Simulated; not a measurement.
# Electron bands of P

A single layer of P with a rectangular cell, 2.1 Å from its lowest to its highest nuclei; a = 4.415 Å and b = 3.293 Å in the plane. The plot shows bands computed with PBEsol (a plane-wave cutoff of 420 eV and 10 × 12 × 1 k-points). Dots are the computed points. Zero is the top of the valence band.

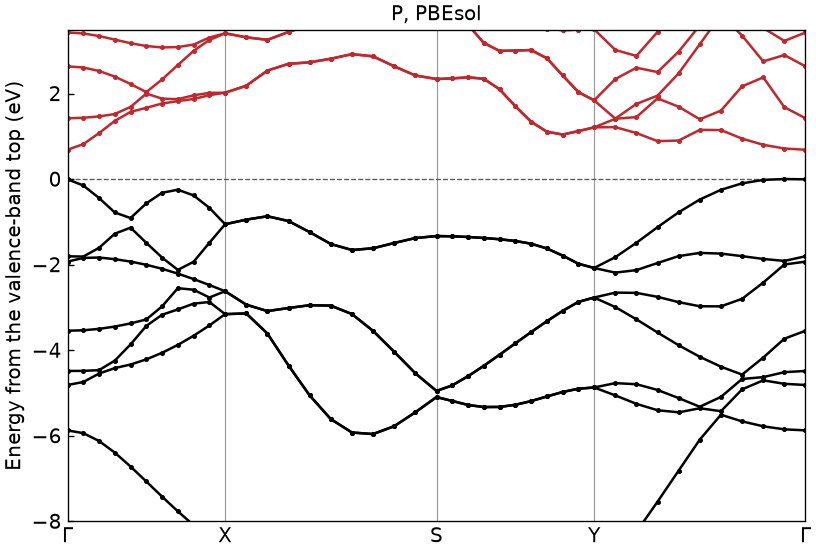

On the lines shown, the highest filled state is between Γ and Y (about 10 % of the way from Γ), the lowest empty one at Γ. The gap is 0.68 eV, only 6 meV less than the smallest vertical one. PBEsol as a rule gives too small a gap, so the measured one is probably larger.

```
point  highest filled (eV)  lowest empty (eV)  difference (eV)
    Γ                −0.01               0.68             0.69
    X                −1.06               2.02             3.08
    S                −1.33               2.34             3.67
    Y                −2.08               1.21             3.29
```

The run (SCF and bands, PBEsol, P, 4 atoms, k-mesh 10×12×1, cutoff 420 eV) took 30 s on 1 × NVIDIA H100 80GB HBM3 (shared by up to 6 runs) with 3 threads of AMD EPYC 7R13 (Zen 3), shared host.
